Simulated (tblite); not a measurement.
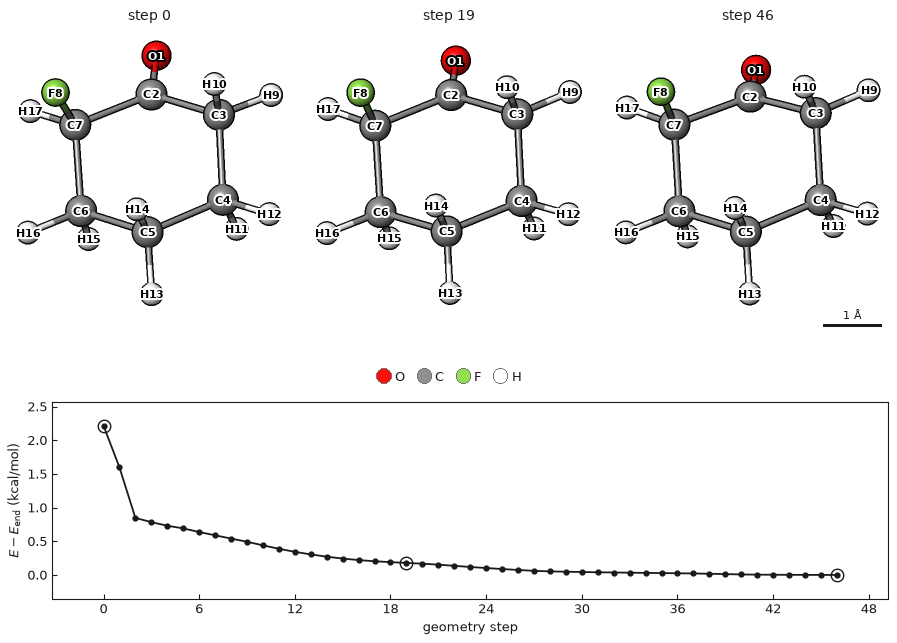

Frames of a relaxation of C$_{6}$H$_{9}$FO, marked on the history of the run. The picture is a ball-and-stick view, seen at a tilt.

The calculation used GFN2-xTB geometry optimisation, gas phase (tblite 0.8.0). 

Q: What happens along the run?

A: After 46 geometry steps the energy has fallen by 2.22 kcal/mol. The atom that moves furthest after the best rigid fit is O1 (0.28 Å). By element the largest moves are O 0.28 Å, H 0.16 Å, F 0.15 Å, C 0.06 Å. Some distances before and after: C3–C4 1.511 → 1.537 Å, O1–C2 1.227 → 1.202 Å, C7–F8 1.360 → 1.383 Å, C4–H11 1.106 → 1.093 Å. Among the angles between lasting bonds that change: C2–C3–C4 110.9° → 107.7°, C3–C2–C7 115.3° → 112.3°, H9–C3–H10 107.3° → 109.6°. Cost: 0.24 s on 1 thread of Intel(R) Xeon(R) Platinum 8488C, on a shared host. From step 0 to 19: H10 moves most (0.13 Å), energy −2.04 kcal/mol. From step 19 to 46: O1 moves most (0.18 Å), energy −0.18 kcal/mol.
